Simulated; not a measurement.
Geometry relaxation of SnNH7

- system: SnNH7
- method: RKS PBE0/def2-SVP

The input holds or restrains some coordinates. It belongs to a series of runs on one base structure; here: pulled along the bonds that form and break, towards end A. Figures and captions count atoms from 1; the log counts them from 0 in places.

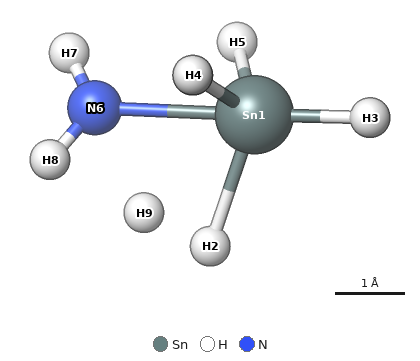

Fig. 1: The starting structure (ball-and-stick view, seen at a tilt; atoms are numbered from 1 in the order of the input). Sticks mark near contacts.

**Input**
```yaml
crystal:
  periodic: [false, false, false]
  atoms:
    - { symbol: Sn, position_ang: [0.0, 0.0, 0.0] }
    - { symbol: H, position_ang: [0.0, 0.0, 2.09] }
    - { symbol: H, position_ang: [1.6408, 0.0, -0.5794] }
    - { symbol: H, position_ang: [-0.8195, 1.4198, -0.5794] }
    - { symbol: H, position_ang: [-0.8195, -1.4198, -0.5794] }
    - { symbol: "N", position_ang: [-2.2776, 0.0, 0.7568] }
    - { symbol: H, position_ang: [-2.9976, -0.6071, 0.2705] }
    - { symbol: H, position_ang: [-2.5634, 0.6071, 1.5773] }
    - { symbol: H, position_ang: [-1.0919, 0.0, 1.9721] }
basis:
  gaussian: { orbitals: def2-SVP }
hamiltonian:
  xc: pbe0
relax:
  f_tol: 0.15
  max_steps: 25
  restrain:
    - { distance: [0, 5], at: 3.3, k: 30.0 }
    - { distance: [8, 1], at: 1.86, k: 30.0 }
    - { distance: [0, 1], at: 1.74, k: 30.0 }
    - { distance: [8, 5], at: 1.06, k: 30.0 }
output:
  orbitals: {}
```

Command:
```bash
dft run input.yaml --threads 1 --pin off --max-ram 2048MiB --backend cpu --events-out ev --progress --plain --runs-dir out
```

**The program's output**
```
The last accepted step is kept in [file] (removed where the run ends without a failure and the disk answers)
Engine: dft, x86_64-unknown-linux-gnu
Functional definition: PBE0
  parameter a = 0.25
  parameter kappa = 0.804
  parameter beta = 0.06672455060314922
  exchange = (1 - a)*pbe_x(kappa = kappa, mu = beta*pi^2/3) + a*exact_x
  correlation = pbe_c(beta = beta)
919 factors; integrals over basis functions are off by at most 5.1e-4 eV
mean field evaluation 1: about -7419.5384 eV, gradient 5.6e1 eV
mean field evaluation 2: about -7361.3177 eV, gradient 1.3e2 eV
mean field evaluation 4: about -7426.7555 eV, gradient 4.2e0 eV
mean field evaluation 8: about -7426.8550 eV, gradient 5.7e-1 eV
mean field evaluation 16: about -7426.8559 eV, gradient 2.1e-5 eV
mean field -7426.85588447 eV, -272.9319196507 hartree, gradient 2.1e-5 eV, S^2 0.000000; 0 other end points of the search recorded, 0 dependent functions left out
the calculation of the forces begins
reference -7426.85591450 eV, -272.9319207542 hartree; 18, 18 occupied and 57, 57 virtual orbitals, 919 factors
relax step   1: F+E_penalty+E_count = -7426.85588447 eV  Δ(F+E_penalty+E_count) = +0.000e0 eV  max|allowed force component| = 2.545e0 eV/Å  E_restraint = 28.79394983 eV  max|allowed force component, restraints' pulls added| = 3.576e1 eV/Å  Δτ_max = 0.0000 Å  (27 SCF iters, accepted)
  distance Sn 0 - N 5 = 2.4000 Å
  distance H 8 - H 1 = 1.0982 Å
  distance Sn 0 - H 1 = 2.0900 Å
  distance H 8 - N 5 = 1.6979 Å
these checks for a lower state are left out or cut short: starts, cluster_reference, orbital_swaps, neighbouring_geometries, increment
919 factors; integrals over basis functions are off by at most 5.0e-4 eV
mean field -7427.06818209 eV, -272.9397214444 hartree, gradient 1.1e-5 eV, S^2 0.000000; 0 other end points of the search recorded, 0 dependent functions left out
the calculation of the forces begins
reference -7427.06821246 eV, -272.9397225601 hartree; 18, 18 occupied and 57, 57 virtual orbitals, 919 factors
relax step   2: F+E_penalty+E_count = -7427.06818209 eV  Δ(F+E_penalty+E_count) = -2.123e-1 eV  max|allowed force component| = 3.404e0 eV/Å  E_restraint = 14.43510717 eV  max|allowed force component, restraints' pulls added| = 2.546e1 eV/Å  Δτ_max = 0.1954 Å  (33 SCF iters, accepted)
  distance Sn 0 - N 5 = 2.6103 Å
  distance H 8 - H 1 = 1.3747 Å
  distance Sn 0 - H 1 = 2.0188 Å
  distance H 8 - N 5 = 1.4765 Å
these checks for a lower state are left out or cut short: starts, cluster_reference, orbital_swaps, neighbouring_geometries, increment
920 factors; integrals over basis functions are off by at most 5.1e-4 eV
mean field evaluation 32: about -7427.9506 eV, gradient 1.2e-4 eV
mean field -7427.95064696 eV, -272.9721514300 hartree, gradient 9.6e-6 eV, S^2 0.000000; 0 other end points of the search recorded, 0 dependent functions left out
the calculation of the forces begins
reference -7427.95067704 eV, -272.9721525353 hartree; 18, 18 occupied and 57, 57 virtual orbitals, 920 factors
relax step   3: F+E_penalty+E_count = -7427.95064696 eV  Δ(F+E_penalty+E_count) = -8.825e-1 eV  max|allowed force component| = 4.725e0 eV/Å  E_restraint = 5.76374035 eV  max|allowed force component, restraints' pulls added| = 1.430e1 eV/Å  Δτ_max = 0.1949 Å  (32 SCF iters, accepted)
  distance Sn 0 - N 5 = 2.7925 Å
  distance H 8 - H 1 = 1.6325 Å
  distance Sn 0 - H 1 = 1.9271 Å
  distance H 8 - N 5 = 1.2599 Å
these checks for a lower state are left out or cut short: starts, cluster_reference, orbital_swaps, neighbouring_geometries, increment
919 factors; integrals over basis functions are off by at most 1.2e-3 eV
mean field -7429.49745332 eV, -273.0289955153 hartree, gradient 2.4e-5 eV, S^2 0.000000; 0 other end points of the search recorded, 0 dependent functions left out
the calculation of the forces begins
reference -7429.49748329 eV, -273.0289966165 hartree; 18, 18 occupied and 57, 57 virtual orbitals, 919 factors
relax step   4: F+E_penalty+E_count = -7429.49745332 eV  Δ(F+E_penalty+E_count) = -1.547e0 eV  max|allowed force component| = 4.957e0 eV/Å  E_restraint = 1.37255882 eV  max|allowed force component, restraints' pulls added| = 6.135e0 eV/Å  Δτ_max = 0.1947 Å  (27 SCF iters, accepted)
  distance Sn 0 - N 5 = 3.0075 Å
  distance H 8 - H 1 = 1.8393 Å
  distance Sn 0 - H 1 = 1.8135 Å
  distance H 8 - N 5 = 1.0706 Å
these checks for a lower state are left out or cut short: starts, cluster_reference, orbital_swaps, neighbouring_geometries, increment
919 factors; integrals over basis functions are off by at most 1.3e-3 eV
mean field -7430.57420677 eV, -273.0685654747 hartree, gradient 1.8e-5 eV, S^2 0.000000; 0 other end points of the search recorded, 0 dependent functions left out
the calculation of the forces begins
reference -7430.57423679 eV, -273.0685665778 hartree; 18, 18 occupied and 57, 57 virtual orbitals, 919 factors
relax step   5: F+E_penalty+E_count = -7430.57420677 eV  Δ(F+E_penalty+E_count) = -1.077e0 eV  max|allowed force component| = 2.422e0 eV/Å  E_restraint = 0.22914150 eV  max|allowed force component, restraints' pulls added| = 3.002e0 eV/Å  Δτ_max = 0.1946 Å  (26 SCF iters, accepted)
  distance Sn 0 - N 5 = 3.1799 Å
  distance H 8 - H 1 = 1.8791 Å
  distance Sn 0 - H 1 = 1.7604 Å
  distance H 8 - N 5 = 1.0520 Å
these checks for a lower state are left out or cut short: starts, cluster_reference, orbital_swaps, neighbouring_geometries, increment
919 factors; integrals over basis functions are off by at most 1.1e-3 eV
mean field -7431.15318972 eV, -273.0898427055 hartree, gradient 1.2e-5 eV, S^2 0.000000; 0 other end points of the search recorded, 0 dependent functions left out
the calculation of the forces begins
reference -7431.15321949 eV, -273.0898437997 hartree; 18, 18 occupied and 57, 57 virtual orbitals, 919 factors
relax step   6: F+E_penalty+E_count = -7431.15318972 eV  Δ(F+E_penalty+E_count) = -5.790e-1 eV  max|allowed force component| = 1.069e0 eV/Å  E_restraint = 0.03306044 eV  max|allowed force component, restraints' pulls added| = 1.276e0 eV/Å  Δτ_max = 0.2000 Å  (25 SCF iters, accepted)
  distance Sn 0 - N 5 = 3.2594 Å
  distance H 8 - H 1 = 1.8660 Å
  distance Sn 0 - H 1 = 1.7463 Å
  distance H 8 - N 5 = 1.0382 Å
these checks for a lower state are left out or cut short: starts, cluster_reference, orbital_swaps, neighbouring_geometries, increment
919 factors; integrals over basis functions are off by at most 1.1e-3 eV
mean field -7431.26929125 eV, -273.0941093583 hartree, gradient 1.2e-5 eV, S^2 0.000000; 0 other end points of the search recorded, 0 dependent functions left out
the calculation of the forces begins
reference -7431.26932116 eV, -273.0941104575 hartree; 18, 18 occupied and 57, 57 virtual orbitals, 919 factors
relax step   7: F+E_penalty+E_count = -7431.26929125 eV  Δ(F+E_penalty+E_count) = -1.161e-1 eV  max|allowed force component| = 8.797e-1 eV/Å  E_restraint = 0.01256397 eV  max|allowed force component, restraints' pulls added| = 1.057e-1 eV/Å  Δτ_max = 0.2000 Å  (25 SCF iters, accepted)
  distance Sn 0 - N 5 = 3.3078 Å
  distance H 8 - H 1 = 1.8691 Å
  distance Sn 0 - H 1 = 1.7327 Å
  distance H 8 - N 5 = 1.0347 Å
919 factors; integrals over basis functions are off by at most 1.1e-3 eV
mean field evaluation 64: about -7431.2693 eV, gradient 1.2e-5 eV
```

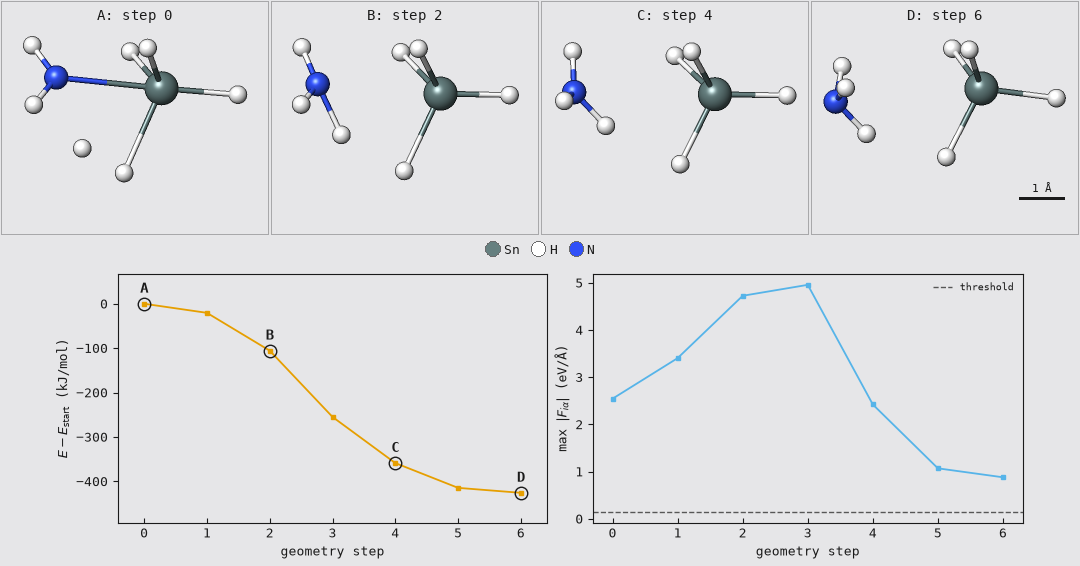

Fig. 2: Frames of the restrained relaxation (ball-and-stick view, seen at a tilt) above the curves, on which the letters mark them (the first geometry is step 0 here and step 1 in the log).

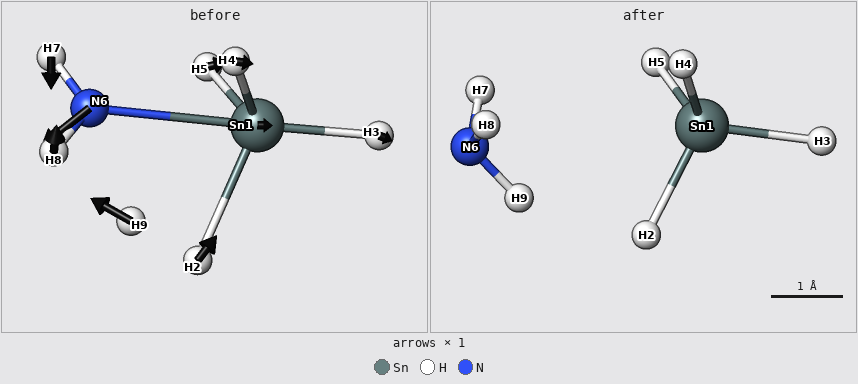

Fig. 3: Before (left) and after (right) the restrained relaxation, at one scale (ball-and-stick view, seen at a tilt). The black arrows give the displacements, at true length. The energy falls by 425.8 kJ/mol in 6 geometry steps. The largest force component goes from 2.5 to 0.88 eV/Å. The largest move after the best rigid fit is that of N6, 0.88 Å. Largest moves by element: N 0.88 Å, H 0.69 Å, Sn 0.22 Å. Among the contacts that change: Sn1–N6 2.400 → 3.308 Å, N6–H9 1.698 → 1.035 Å, Sn1–H2 2.090 → 1.733 Å, N6–H7 1.060 → 1.018 Å. New bonds form: N6–H9 (1.70 → 1.03 Å). Bonds break: Sn1–N6 (2.40 → 3.31 Å). Among the angles that change: H7–N6–H8 120.0° → 107.1°. (Atoms are counted from 1 in the order of the input.)

```
mean field -7431.26929125 eV, -273.0941093583 hartree, gradient 1.2e-5 eV, S^2 0.000000; 1 other end points of the search recorded, 0 dependent functions left out
the calculation of the forces begins
reference -7431.26932116 eV, -273.0941104575 hartree; 18, 18 occupied and 57, 57 virtual orbitals, 919 factors
Total energy: -7431.26932116 eV, -273.0941104575 hartree
Atom 0 at     0.208386     0.037022    -0.076049 Å, force     0.086973    -0.031278     0.088153 eV/Å
Atom 1 at     0.104332    -0.072764     1.650039 Å, force     0.307082     0.035623    -0.306212 eV/Å
Atom 2 at     1.856831     0.019100    -0.565264 Å, force    -0.065940     0.017673     0.025564 eV/Å
Atom 3 at    -0.549061     1.477883    -0.614044 Å, force     0.066431    -0.027746     0.039412 eV/Å
Atom 4 at    -0.601008    -1.307229    -0.771203 Å, force     0.060333     0.034826     0.033448 eV/Å
Atom 5 at    -2.688077    -0.097654     1.515849 Å, force     0.407946    -0.138546     0.309526 eV/Å
Atom 6 at    -2.808936    -0.649599     0.669190 Å, force    -0.004348    -0.028611     0.034193 eV/Å
Atom 7 at    -2.713053     0.882223     1.241385 Å, force     0.021243     0.002322     0.014680 eV/Å
Atom 8 at    -1.738116    -0.288983     1.878596 Å, force    -0.879719     0.135739    -0.238763 eV/Å
Dipole moment:     0.191467     0.079005    -0.211969 e Å
```

**Trajectory as extended XYZ (Å, eV, eV/Å), 7 frames, from step=1 to step=7**
```
9
Properties=species:S:1:pos:R:3:forces:R:3 step=1 energy=-7426.85588
Sn    0.0000    0.0000    0.0000   -2.1958   0.3988  -0.7434
H     0.0000    0.0000    2.0900   -0.9941   0.1610  -0.6863
H     1.6408    0.0000   -0.5794    0.2788   0.0208   0.6938
H    -0.8195    1.4198   -0.5794    1.0756   0.1354  -0.2804
H    -0.8195   -1.4198   -0.5794    0.8115  -0.1449  -0.0236
N    -2.2776    0.0000    0.7568    0.9120   0.6344   2.5450
H    -2.9976   -0.6071    0.2705    0.7547   0.6515   1.6976
H    -2.5634    0.6071    1.5773   -0.9626  -0.4489  -1.8178
H    -1.0919    0.0000    1.9721    0.3198  -1.4081  -1.3848
9
Properties=species:S:1:pos:R:3:forces:R:3 step=2 energy=-7427.06818
Sn    0.1257    0.0030    0.0101   -3.4044   0.3699   0.4124
H     0.1019    0.0013    2.0287   -0.1101   0.0795  -1.4714
H     1.6495    0.0002   -0.5758    1.6375  -0.0199  -0.1730
H    -0.8086    1.4184   -0.5806    1.2356  -0.4677   0.1355
H    -0.8106   -1.4182   -0.5784    1.0332   0.4841   0.3499
N    -2.3392   -0.0112    0.8690    3.2575  -0.0481   1.4338
H    -2.9975   -0.6018    0.2868    0.8777   0.3677   2.2473
H    -2.5850    0.6199    1.5869   -2.6284   1.4248   0.0163
H    -1.2649   -0.0115    1.8818   -1.8985  -2.1903  -2.9508
9
Properties=species:S:1:pos:R:3:forces:R:3 step=3 energy=-7427.95065
Sn    0.2353    0.0086    0.0271   -4.7251   0.2384   1.0222
H     0.1894    0.0043    1.9536    0.3625   0.0254  -1.6533
H     1.6783   -0.0006   -0.5854    2.7217  -0.0519  -0.8648
H    -0.7944    1.4085   -0.5755    1.3598  -0.7759   0.3560
H    -0.7981   -1.4079   -0.5713    1.2482   0.8216   0.4829
N    -2.3919   -0.0185    0.9731    4.3800  -1.6027   0.8717
H    -2.9866   -0.6008    0.3148    1.2692   0.6427   2.3258
H    -2.6263    0.6510    1.6006   -3.6633   3.2053   1.1923
H    -1.4343   -0.0446    1.7915   -2.9530  -2.5028  -3.7328
9
Properties=species:S:1:pos:R:3:forces:R:3 step=4 energy=-7429.49745
Sn    0.3338    0.0153    0.0331   -4.9569   0.0918   0.6902
H     0.2443    0.0115    1.8443    0.4381   0.0049  -1.0875
H     1.7558   -0.0032   -0.6164    2.6242  -0.0497  -0.9812
H    -0.7562    1.3840   -0.5618    1.3311  -0.7991   0.4101
H    -0.7615   -1.3806   -0.5571    1.3233   0.8843   0.4844
N    -2.4767   -0.0697    1.1002    2.2986   1.2385   2.8460
H    -2.9556   -0.5880    0.3634    0.5906   0.3271   0.9300
H    -2.7286    0.7465    1.6334   -2.1669   0.4787  -1.1025
H    -1.5840   -0.1158    1.6893   -1.4820  -2.1765  -2.1895
9
Properties=species:S:1:pos:R:3:forces:R:3 step=5 energy=-7430.57421
Sn    0.3303    0.0259    0.0005   -2.4220  -0.1404   0.1939
H     0.2488    0.0146    1.7590    0.3965   0.0176  -0.5718
H     1.8402   -0.0059   -0.6481    0.9984  -0.0027  -0.3132
H    -0.6914    1.3513   -0.5443    0.7412  -0.2243   0.1260
H    -0.6940   -1.3407   -0.5346    0.8378   0.4507   0.2256
N    -2.5888   -0.1087    1.2545    1.4612  -0.2516   1.6693
H    -2.9409   -0.5517    0.3938    0.6936   0.8714   0.8359
H    -2.8176    0.8071    1.6032   -1.1225   0.3129  -0.8973
H    -1.6153   -0.1919    1.6446   -1.5843  -1.0337  -1.2682
9
Properties=species:S:1:pos:R:3:forces:R:3 step=6 energy=-7431.15319
Sn    0.2321    0.0398   -0.0760   -0.7601  -0.0814   0.2632
H     0.1768    0.0039    1.6691    0.2297   0.0159  -0.4140
H     1.8522   -0.0276   -0.5346    0.3717   0.0082  -0.2106
H    -0.5675    1.4733   -0.6268    0.2633  -0.1971   0.0603
H    -0.6687   -1.3268   -0.6843    0.3646   0.3071   0.1235
N    -2.6467   -0.1568    1.4398    0.5431   0.2431   0.9195
H    -2.8476   -0.6032    0.5446    0.3876   0.2778   0.2373
H    -2.7908    0.8501    1.4228   -0.3303  -0.0956  -0.3997
H    -1.6684   -0.2528    1.7739   -1.0695  -0.4781  -0.5793
9
Properties=species:S:1:pos:R:3:forces:R:3 step=7 energy=-7431.26929
Sn    0.2084    0.0370   -0.0760    0.0870  -0.0313   0.0882
H     0.1043   -0.0728    1.6500    0.3071   0.0356  -0.3062
H     1.8568    0.0191   -0.5653   -0.0659   0.0177   0.0256
H    -0.5491    1.4779   -0.6140    0.0664  -0.0277   0.0394
H    -0.6010   -1.3072   -0.7712    0.0603   0.0348   0.0334
N    -2.6881   -0.0977    1.5158    0.4079  -0.1385   0.3095
H    -2.8089   -0.6496    0.6692   -0.0043  -0.0286   0.0342
H    -2.7131    0.8822    1.2414    0.0212   0.0023   0.0147
H    -1.7381   -0.2890    1.8786   -0.8797   0.1357  -0.2388
```

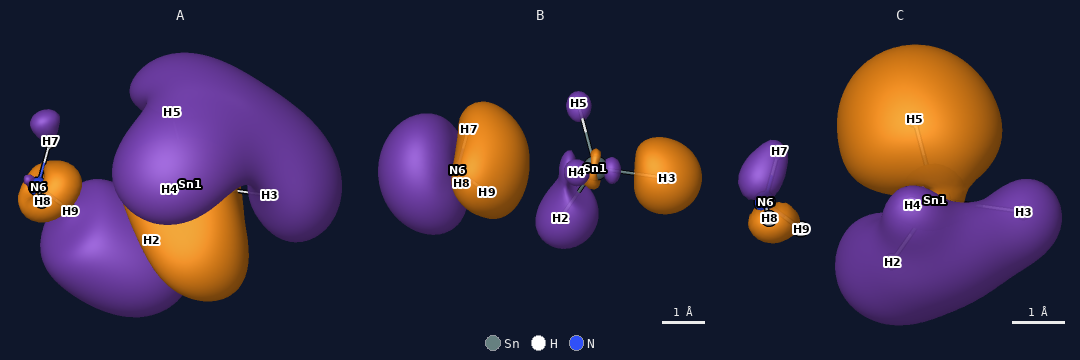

Fig. 4: Three frontier orbitals at ±0.06 Å⁻³ᐟ² (orange and purple are the two phases). C is the HOMO−1 (−9.25 eV). It lies mainly on Sn1 (45 %), H5 (35 %) and H2 (10 %). B is the HOMO (−7.27 eV). A is the LUMO (0.45 eV). It lies mainly on Sn1 (45 %), H2 (20 %) and H3 (10 %). The HOMO–LUMO gap is 7.72 eV between the orbital energies.

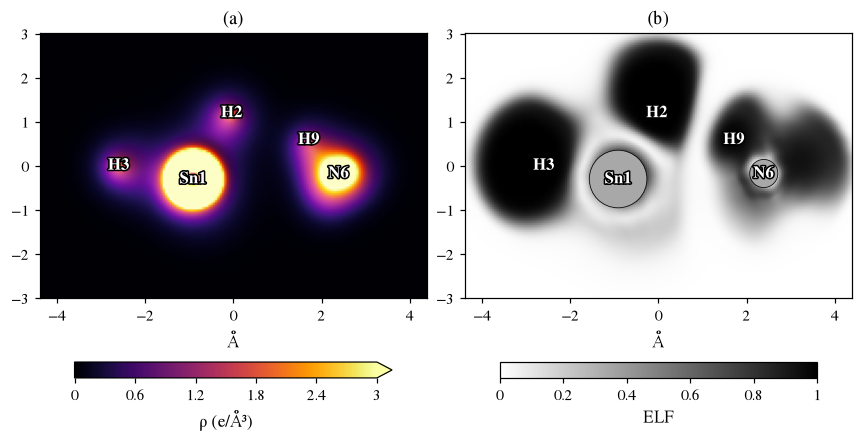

Fig. 5: (a) electron density; (b) electron localisation function on the plane of atoms H2, Sn1 and H3. Grey discs, where drawn, cover atomic cores. Sn1···H9 (2.78 Å): ρ at the midpoint is about 0.17 e/Å³, with its minimum of 0.11 e/Å³ about 1.7 Å from Sn; the ELF is only about 0.10 between them (a non-bonded, intermolecular contact). Sn–H (1.73 Å): ρ at the midpoint is about 1.1 e/Å³, with its minimum of 0.7 e/Å³ about 1.1 Å from Sn; the ELF climbs to about 1 towards the hydrogen.

**Key numbers**

```tsv
quantity	value
outcome	converged under the restraints of the input
total energy	−7431.2693 eV
mean-field energy	−7431.2693 eV
largest force (length of the vector) at the end, held atoms and coordinates included	0.922 eV/Å
hardware	1 thread of Intel Xeon (Sapphire Rapids), 192 GiB of memory available, shared host
wall time	20 s
peak memory	0.19 GiB
```
